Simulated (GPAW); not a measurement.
## B/Rh(110): work function by functional and basis

Wanted: work functions and dipole of B/Rh(110), with the cost of each level.

Program: GPAW 26.7.0. Level of theory: GPAW, PAW setups; slab in vacuum, relaxation, in the first sound run; inputs show where later runs differ. Results are calculated unless marked as measured.

## 1. Starting point

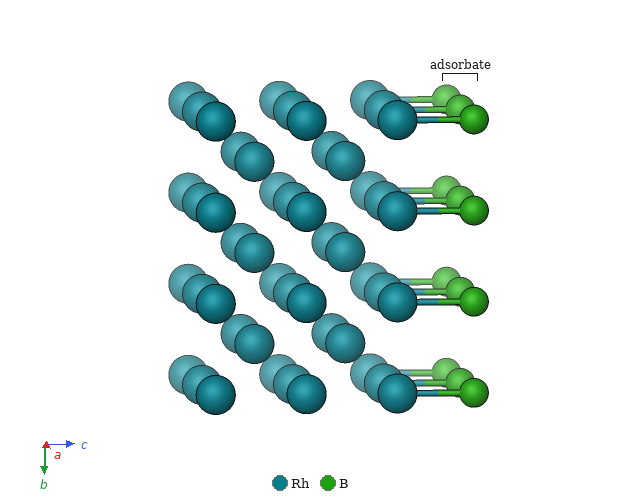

Start, viewed from the side, with the c axis across the page; rhodium blue, boron green. 2×3×1 cells are drawn. Some periodic images of atoms are drawn too.

The cell holds 6 atoms: 5 Rh and 1 B. Cell: a = 3.800 Å, b = 2.687 Å, c = 25.634 Å, α = 90.0°, β = 90.0°, γ = 90.0°. Vacuum lies along c.

## 2. Relaxing the atoms

Forces are removed first; all later runs use this geometry. The lowest 3 atoms are held at bulk positions and keep their forces.

Contents of run.py:

```python
import json
import numpy as np
from ase import Atoms
from ase.constraints import FixAtoms
from ase.optimize import BFGS
from gpaw import GPAW, PW

slab = Atoms(
    ['Rh', 'Rh', 'Rh', 'Rh', 'Rh', 'B'],
    positions=[
        [0.00000, 0.00000, 9.00000],
        [1.90000, 1.34350, 10.34350],
        [0.00000, 0.00000, 11.68701],
        [1.90000, 1.34350, 13.03051],
        [0.00000, 0.00000, 14.37401],
        [0.00000, 0.00000, 16.63401]],
    cell=[[3.8, 0.0, 0.0], [0.0, 2.68701, 0.0], [0.0, 0.0, 25.63401]],
    pbc=[True, True, False])

slab.calc = GPAW(mode=PW(500), xc='PBE', kpts={'size': (8, 12, 1), 'gamma': True},
                 occupations={'name': 'fermi-dirac', 'width': 0.1}, nbands='200%',
                 convergence={'density': 1e-05}, maxiter=200,
                 poissonsolver={'dipolelayer': 'xy'},
                 symmetry={'tolerance': 1e-3, 'extra_ids': [1, 1, 1, 0, 0, 0]}, txt='slab.txt')
result = {}
slab.set_constraint(FixAtoms([0, 1, 2]))
path = []
opt = BFGS(slab, maxstep=0.2)
opt.attach(lambda: path.append((slab.get_potential_energy(), slab.positions.tolist(), slab.get_forces().tolist())))
result['relaxed'] = bool(opt.run(fmax=0.03, steps=40))
result['path'] = path
energy = slab.get_potential_energy()
fermi = slab.calc.get_fermi_level()
v = slab.calc.get_electrostatic_potential().mean((0, 1)) - fermi
n = slab.calc.get_pseudo_density().mean((0, 1))
L = slab.cell[2, 2]
z = np.arange(len(v)) * L / len(v)
low, high = slab.positions[:, 2].min(), slab.positions[:, 2].max()
below, above = np.interp([low - 6.8, high + 6.8], z, v)
slopes = [np.interp(x, z, np.gradient(v, z)) for x in (low - 6.8, high + 6.8)]
eps = np.array([[slab.calc.get_eigenvalues(k, s) for k in range(len(slab.calc.get_ibz_k_points()))]
                for s in range(slab.calc.get_number_of_spins())]) - fermi
top, bottom = eps[eps < 0].max(), eps[eps > 0].min()
dipole = slab.get_dipole_moment()[2]
print(f'energy {energy:.4f} eV, Fermi level {fermi:.4f} eV, dipole {dipole:.5f} e A')
print(f'potential 6.8 A off the faces, from the Fermi level: lower {below:.4f} eV, upper {above:.4f} eV')
print(f'slope of the potential there: lower {slopes[0]:.5f}, upper {slopes[1]:.5f} eV/A')
print(f'nearest levels on the mesh: {top:.4f} and {bottom:.4f} eV')
print('magnetic moment', round(slab.get_magnetic_moment(), 3))
result.update(energy=energy, fermi=fermi, dipole=dipole, below=below, above=above, slopes=slopes, edges=[top, bottom],
              z=z.tolist(), v=v.tolist(), n=n.tolist(), positions=slab.positions.tolist(),
              forces=slab.get_forces(apply_constraint=False).tolist(), moments=slab.get_magnetic_moments().tolist())
json.dump(result, open('result.json', 'w'))
```

Started as:

```sh
$ OMP_NUM_THREADS=1 OPENBLAS_NUM_THREADS=1 python run.py
```

Output:

```text
Step          Energy          fmax
BFGS:    0      -37.429705        2.685745
BFGS:    1      -37.632710        2.612462
BFGS:    2      -38.280335        1.086919
BFGS:    3      -38.280815        0.940964
BFGS:    4      -38.301641        0.471033
BFGS:    5      -38.310847        0.455471
BFGS:    6      -38.322439        0.482790
BFGS:    7      -38.328666        0.218472
BFGS:    8      -38.329551        0.122640
BFGS:    9      -38.330337        0.155689
BFGS:   10      -38.331789        0.234933
BFGS:   11      -38.333392        0.237453
BFGS:   12      -38.335507        0.124303
BFGS:   13      -38.335859        0.042808
BFGS:   14      -38.335907        0.002363
energy -38.1898 eV, Fermi level -0.3237 eV, dipole -0.06824 e A
potential 6.8 A off the faces, from the Fermi level: lower 4.5240 eV, upper 5.7275 eV
slope of the potential there: lower 0.00009, upper -0.00009 eV/A
nearest levels on the mesh: -0.0041 and 0.0008 eV
magnetic moment 0.0
```

Wall time 88 min (1 thread of Intel Xeon Platinum 8488C (Sapphire Rapids), shared host); peak memory 0.56 GiB.

Step by step:

```csv
step,energy less that of the first step (eV),largest force (eV/Å)
1,0.0000,2.6857
2,-0.2047,2.6125
3,-0.8577,1.0869
4,-0.8582,0.9410
5,-0.8795,0.4710
6,-0.8894,0.4555
7,-0.9022,0.4828
8,-0.9096,0.2185
9,-0.9106,0.1226
10,-0.9114,0.1557
11,-0.9129,0.2349
12,-0.9145,0.2375
13,-0.9167,0.1243
14,-0.9171,0.0428
15,-0.9171,0.0024
```

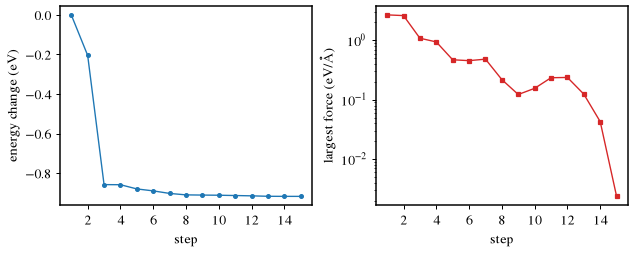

Energy and largest force along the relaxation.

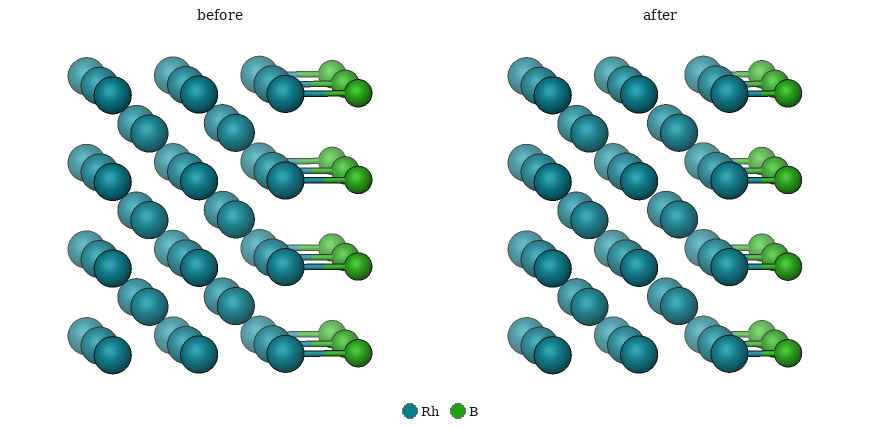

The structure before and after the relaxation, drawn at the same scale.

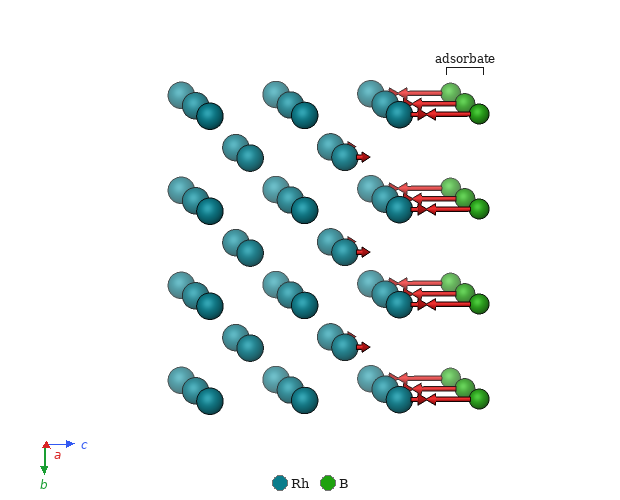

Displacements in the relaxation, exaggerated; the longest in the cell stands for 0.32 Å. 2×3×1 cells are drawn. Some periodic images of atoms are drawn too.

The atoms that moved most (Å):

```csv
atom,dx,dy,dz,length
B6,0.000,0.000,-0.317,0.317
Rh5,0.000,0.000,0.123,0.123
Rh4,0.000,0.000,0.102,0.102
```

The relaxed structure:

```
Rh B
1.0
     3.80000    0.00000    0.00000
     0.00000    2.68701    0.00000
     0.00000    0.00000   25.63401
Rh B
5 1
Direct
  0.00000 0.00000 0.35110
  0.50000 0.50000 0.40351
  0.00000 0.00000 0.45592
  0.50000 0.50000 0.51229
  0.00000 0.00000 0.56555
  0.00000 0.00000 0.63653
```

This step gave:

```yaml
dipole_along_the_normal: -0.06824 e·Å
levels_nearest_the_fermi_level_on_the_mesh: -0.004118, 7.56e-4 eV from the Fermi level
work_function_of_the_upper_face: 5.728 eV
work_function_of_the_lower_face: 4.524 eV
```

The electrostatic potential energy of an electron (without an applied field's), less the Fermi level, planar mean oscillates, so the rows of the table below give means over windows of 1.42 Å about each position, cut where the curve ends. Its maxima inside the range that stand out by 2 % of the span (Å: eV): 9.7: -7.77, 11.0: -8.14, 12.4: -6.40, 13.9: -7.54, 15.6: 1.96, 20.9: 5.73. Its minima: 9.0: -14.5, 10.3: -15.5, 11.7: -15.2, 13.1: -15.2, 14.4: -14.4, 16.3: -5.66.

The electrostatic potential energy of an electron (without an applied field's), less the Fermi level, planar mean by z; means over each step:

```csv
z (Å),"electrostatic potential energy of an electron (without an applied field's), less the Fermi level, planar mean (eV)"
0.71,4.60
2.13,4.52
3.55,4.52
4.97,4.52
6.39,4.46
7.81,1.75
9.23,-10.6
10.65,-11.7
12.07,-10.7
13.49,-11.2
14.91,-6.68
16.33,-1.42
17.75,4.99
19.17,5.71
20.59,5.73
22.01,5.73
23.43,5.73
24.85,5.68
```

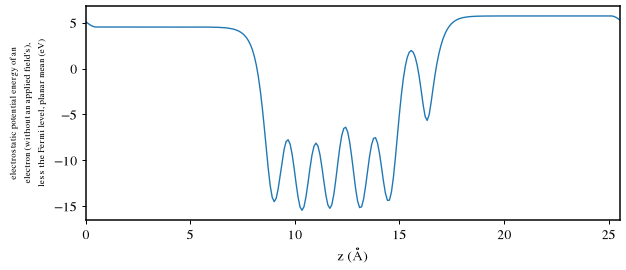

Electrostatic potential energy of an electron (without an applied field's), less the Fermi level, planar mean, plotted against z.

The pseudo valence density, planar mean oscillates, so the rows of the table below give means over windows of 1.33 Å about each position, cut where the curve ends. Its maxima inside the range that stand out by 2 % of the span (Å: e/Å³): 8.9: 1.59, 10.3: 1.62, 11.8: 1.61, 13.1: 1.66, 14.4: 1.61. Its minima: 9.7: 0.617, 11.0: 0.611, 12.3: 0.545, 13.9: 0.597.

Table of pseudo valence density, planar mean by z; means over each step:

```
z (Å)  pseudo valence density, planar mean (e/Å³)
 4.66                                      3.0e-5
 5.99                                      8.4e-4
 7.32                                      0.0284
 8.64                                       0.861
 9.98                                        1.09
11.30                                        1.08
12.64                                       0.998
13.96                                        1.05
15.30                                       0.473
16.62                                       0.141
17.95                                      0.0163
19.29                                      4.3e-4
20.62                                      1.0e-5
```

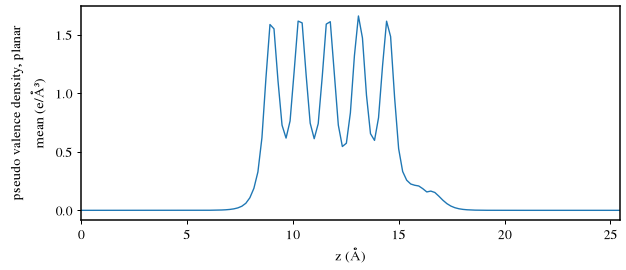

Pseudo valence density, planar mean, plotted against z.

The relaxation lowered the energy of the cell by 0.917 eV (energies extrapolated to zero smearing; the optimiser's log prints free energies). The largest force left on a free atom is 0.0024 eV/Å.

## 3. Plane waves, PBE

With the geometry fixed, the planar mean of the potential gives the vacuum level on each side.

This step: GPAW, PAW setups; slab in vacuum (GPAW 26.7.0).

run.py, as its differences from that of step 2:

```diff
@@ -3,4 +3,2 @@
 from ase import Atoms
-from ase.constraints import FixAtoms
-from ase.optimize import BFGS
 from gpaw import GPAW, PW
@@ -13,5 +11,5 @@
         [0.00000, 0.00000, 11.68701],
-        [1.90000, 1.34350, 13.03051],
-        [0.00000, 0.00000, 14.37401],
-        [0.00000, 0.00000, 16.63401]],
+        [1.90000, 1.34350, 13.13208],
+        [0.00000, 0.00000, 14.49722],
+        [-0.00000, -0.00000, 16.31685]],
     cell=[[3.8, 0.0, 0.0], [0.0, 2.68701, 0.0], [0.0, 0.0, 25.63401]],
@@ -23,10 +21,4 @@
                  poissonsolver={'dipolelayer': 'xy'},
-                 symmetry={'tolerance': 1e-3, 'extra_ids': [1, 1, 1, 0, 0, 0]}, txt='slab.txt')
+                 symmetry={'tolerance': 1e-3}, txt='slab.txt')
 result = {}
-slab.set_constraint(FixAtoms([0, 1, 2]))
-path = []
-opt = BFGS(slab, maxstep=0.2)
-opt.attach(lambda: path.append((slab.get_potential_energy(), slab.positions.tolist(), slab.get_forces().tolist())))
-result['relaxed'] = bool(opt.run(fmax=0.03, steps=40))
-result['path'] = path
 energy = slab.get_potential_energy()
```

Output:

```text
energy -38.1898 eV, Fermi level -0.3238 eV, dipole -0.06787 e A
potential 6.8 A off the faces, from the Fermi level: lower 4.5246 eV, upper 5.7277 eV
slope of the potential there: lower 0.00005, upper -0.00004 eV/A
nearest levels on the mesh: -0.0041 and 0.0007 eV
magnetic moment 0.0
```

It took 6.4 min on 1 thread; peak memory 0.56 GiB.

This step gave:

| Property | Result |
| --- | --- |
| dipole along the normal | -0.06787 e·Å |
| levels nearest the Fermi level on the mesh | -0.004092, 7.11e-4 eV from the Fermi level |
| work function of the lower face | 4.525 eV |

The electrostatic potential energy of an electron (without an applied field's), less the Fermi level, planar mean oscillates, so the rows of the table below give means over windows of 1.42 Å about each position, cut where the curve ends. Its maxima inside the range that stand out by 2 % of the span (Å: eV): 9.7: -7.77, 11.0: -8.14, 12.4: -6.40, 13.9: -7.54, 15.6: 1.96, 21.3: 5.73. Its minima: 9.0: -14.5, 10.3: -15.5, 11.7: -15.2, 13.1: -15.2, 14.4: -14.4, 16.3: -5.66.

Electrostatic potential energy of an electron (without an applied field's), less the Fermi level, planar mean against z; means over each step:

(Unchanged from step 2.)

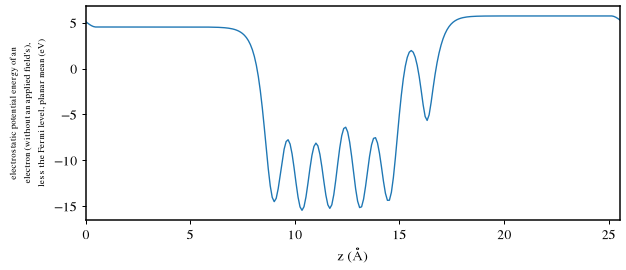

Electrostatic potential energy of an electron (without an applied field's), less the Fermi level, planar mean, plotted against z.

The pseudo valence density, planar mean oscillates, so the rows of the table below give means over windows of 1.33 Å about each position, cut where the curve ends. Its maxima inside the range that stand out by 2 % of the span (Å: e/Å³): 8.9: 1.59, 10.3: 1.62, 11.8: 1.61, 13.1: 1.66, 14.4: 1.61. Its minima: 9.7: 0.617, 11.0: 0.611, 12.3: 0.545, 13.9: 0.597.

Pseudo valence density, planar mean against z; means over each step:

```csv
z (Å),"pseudo valence density, planar mean (e/Å³)"
4.66,3.0e-5
5.99,8.4e-4
7.32,0.0284
8.64,0.861
9.98,1.09
11.30,1.08
12.64,0.998
13.96,1.05
15.30,0.473
16.62,0.141
17.95,0.0163
19.29,4.3e-4
20.62,1.0e-5
```

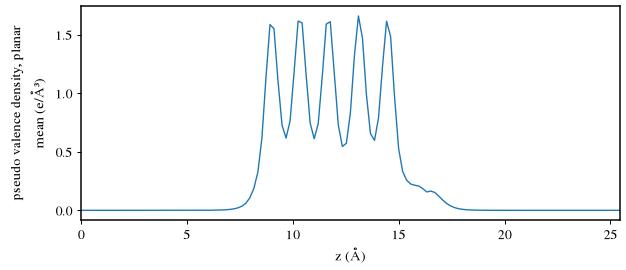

Pseudo valence density, planar mean against z.

Force by atom:

| atom | x (eV/Å) | y (eV/Å) | z (eV/Å) | size |
| --- | --- | --- | --- | --- |
| Rh1 | 0.000 | 0.000 | 0.694 | 0.694 |
| Rh2 | 0.000 | 0.000 | -0.454 | 0.454 |
| Rh3 | 0.000 | 0.000 | -0.242 | 0.242 |
| Rh4 | 0.000 | 0.000 | 0.000 | 0.000 |
| Rh5 | 0.000 | 0.000 | -0.003 | 0.003 |
| B6 | 0.000 | 0.000 | 0.001 | 0.001 |

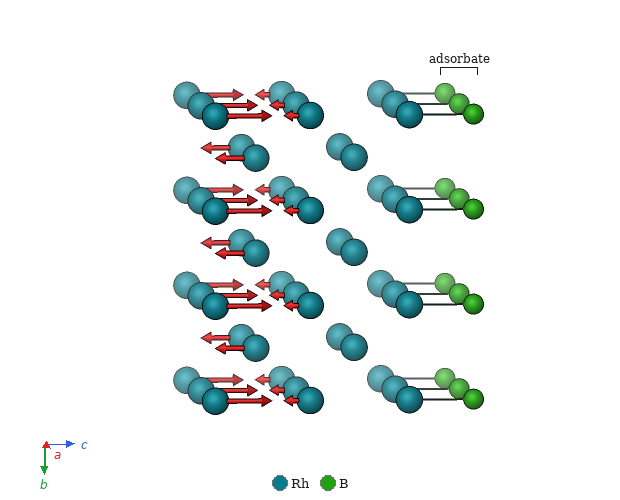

Force as arrows, the longest 0.694 eV/Å. 2×3×1 cells are drawn. Some periodic images of atoms are drawn too.

The potential is flat to 5.1e-5 eV/Å where it is read, so the vacuum is wide enough.

## 4. Self-consistent run: xc = "vdW-DF2"

The same geometry under vdW-DF2, to see how far the functional moves the levels against the vacuum (the van der Waals functionals take revPBE setups).

run.py, as its differences from that of step 3:

```diff
@@ -17,3 +17,3 @@
 
-slab.calc = GPAW(mode=PW(500), xc='PBE', kpts={'size': (8, 12, 1), 'gamma': True},
+slab.calc = GPAW(mode=PW(500), xc='vdW-DF2', kpts={'size': (8, 12, 1), 'gamma': True},
                  occupations={'name': 'fermi-dirac', 'width': 0.1}, nbands='200%',
```

Output:

```text
energy -484.2838 eV, Fermi level -0.5431 eV, dipole -0.06560 e A
potential 6.8 A off the faces, from the Fermi level: lower 4.9554 eV, upper 6.1183 eV
slope of the potential there: lower 0.00002, upper -0.00003 eV/A
nearest levels on the mesh: -0.0044 and 0.0092 eV
magnetic moment 0.0
```

Run time: 6.6 min. Hardware: 1 thread; peak memory 0.74 GiB.

This step gave:

| Property | Result |
| --- | --- |
| dipole along the normal | -0.06560 e·Å |
| levels nearest the Fermi level on the mesh | -0.004431, 0.009214 eV from the Fermi level |
| work function of the upper face | 6.118 eV |
| work function of the lower face | 4.955 eV |

The electrostatic potential energy of an electron (without an applied field's), less the Fermi level, planar mean oscillates, so the rows of the table below give means over windows of 1.42 Å about each position, cut where the curve ends. Its maxima inside the range that stand out by 2 % of the span (Å: eV): 9.7: -7.95, 11.0: -8.32, 12.4: -6.62, 13.9: -7.73, 15.6: 1.80. Its minima: 9.0: -14.6, 10.3: -15.6, 11.7: -15.4, 13.1: -15.3, 14.4: -14.5, 16.3: -5.51.

Table of electrostatic potential energy of an electron (without an applied field's), less the Fermi level, planar mean by z; means over each step:

```csv
z (Å),"electrostatic potential energy of an electron (without an applied field's), less the Fermi level, planar mean (eV)"
0.71,5.03
2.13,4.96
3.55,4.96
4.97,4.95
6.39,4.86
7.81,1.94
9.23,-10.7
10.65,-11.9
12.07,-10.9
13.49,-11.4
14.91,-6.82
16.33,-1.30
17.75,5.34
19.17,6.10
20.59,6.12
22.01,6.12
23.43,6.12
24.85,6.07
```

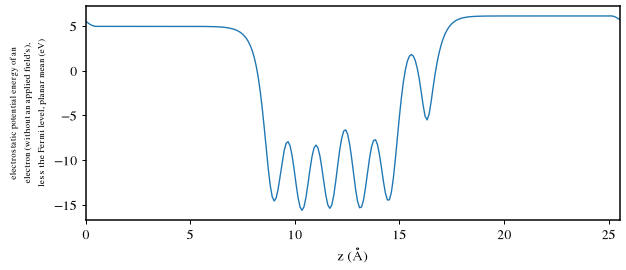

Electrostatic potential energy of an electron (without an applied field's), less the Fermi level, planar mean against z.

The pseudo valence density, planar mean oscillates, so the rows of the table below give means over windows of 1.33 Å about each position, cut where the curve ends. Its maxima inside the range that stand out by 2 % of the span (Å: e/Å³): 8.9: 1.59, 10.3: 1.62, 11.8: 1.61, 13.1: 1.66, 14.4: 1.62. Its minima: 9.7: 0.614, 11.0: 0.610, 12.3: 0.543, 13.9: 0.595.

Pseudo valence density, planar mean against z; means over each step:

| z (Å) | pseudo valence density, planar mean (e/Å³) |
| --- | --- |
| 4.66 | 4.5e-5 |
| 5.99 | 0.00108 |
| 7.32 | 0.0294 |
| 8.64 | 0.860 |
| 9.98 | 1.09 |
| 11.30 | 1.09 |
| 12.64 | 0.998 |
| 13.96 | 1.05 |
| 15.30 | 0.470 |
| 16.62 | 0.143 |
| 17.95 | 0.0165 |
| 19.29 | 4.9e-4 |
| 20.62 | 1.5e-5 |

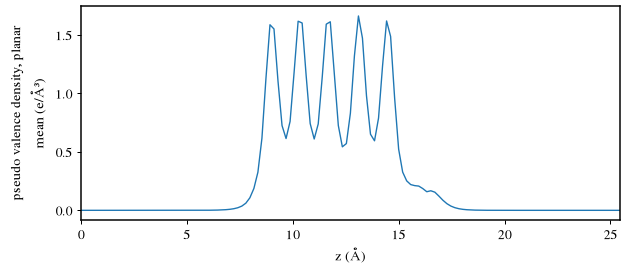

Pseudo valence density, planar mean against z.

Force by atom:

```
atom  x (eV/Å)  y (eV/Å)  z (eV/Å)   size
 Rh1     0.000     0.000    -0.725  0.725
 Rh2     0.000     0.000    -0.853  0.853
 Rh3     0.000     0.000    -0.105  0.105
 Rh4     0.000     0.000     0.366  0.366
 Rh5     0.000     0.000     0.892  0.892
  B6     0.000     0.000     0.430  0.430
```

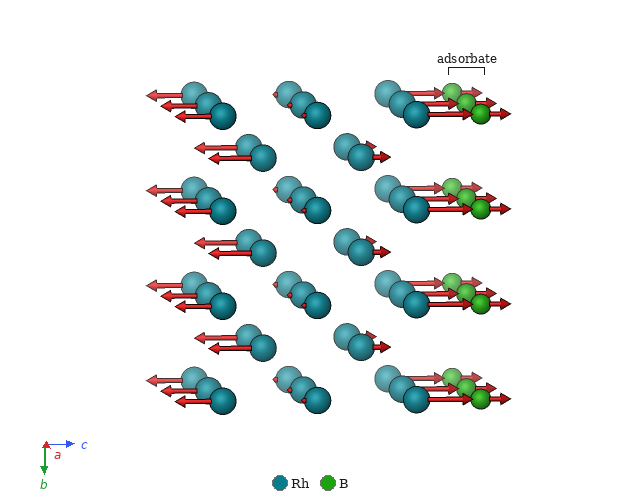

Force as arrows, the longest 0.892 eV/Å. 2×3×1 cells are drawn. Some periodic images of atoms are drawn too.

The upper face's work function is 6.118 eV, against 5.728 eV in the first plane-wave PBE run at this geometry.

## 5. Self-consistent run: xc = "RPBE"

The same geometry under RPBE, to see how far the functional moves the levels against the vacuum.

run.py, as its differences from that of step 4:

```diff
@@ -17,3 +17,3 @@
 
-slab.calc = GPAW(mode=PW(500), xc='vdW-DF2', kpts={'size': (8, 12, 1), 'gamma': True},
+slab.calc = GPAW(mode=PW(500), xc='RPBE', kpts={'size': (8, 12, 1), 'gamma': True},
                  occupations={'name': 'fermi-dirac', 'width': 0.1}, nbands='200%',
```

Output:

```text
energy -34.9727 eV, Fermi level -0.2093 eV, dipole -0.07359 e A
potential 6.8 A off the faces, from the Fermi level: lower 4.3436 eV, upper 5.6480 eV
slope of the potential there: lower 0.00005, upper -0.00005 eV/A
nearest levels on the mesh: -0.0010 and 0.0126 eV
magnetic moment 0.0
```

Run time: 7.2 min. Hardware: 1 thread; peak memory 0.55 GiB.

Numbers from this step:

```
dipole along the normal                    : -0.07359 e·Å
levels nearest the Fermi level on the mesh : -9.62e-4, 0.01261 eV from the Fermi level
work function of the upper face            : 5.648 eV
work function of the lower face            : 4.344 eV
```

The upper face's work function is 5.648 eV, against 5.728 eV in the first plane-wave PBE run at this geometry.

(Continued in part 2 of 3.)

[Logs are printed without paths, hosts, clocks, repeated set-up lines and the standing remarks that a program may print on its own settings, such as how far it seeks lower states.]

[Hosts, paths, dates, database ids (printed as entryN), source tags and the programs' standing remarks are cut or masked in the printed files.]
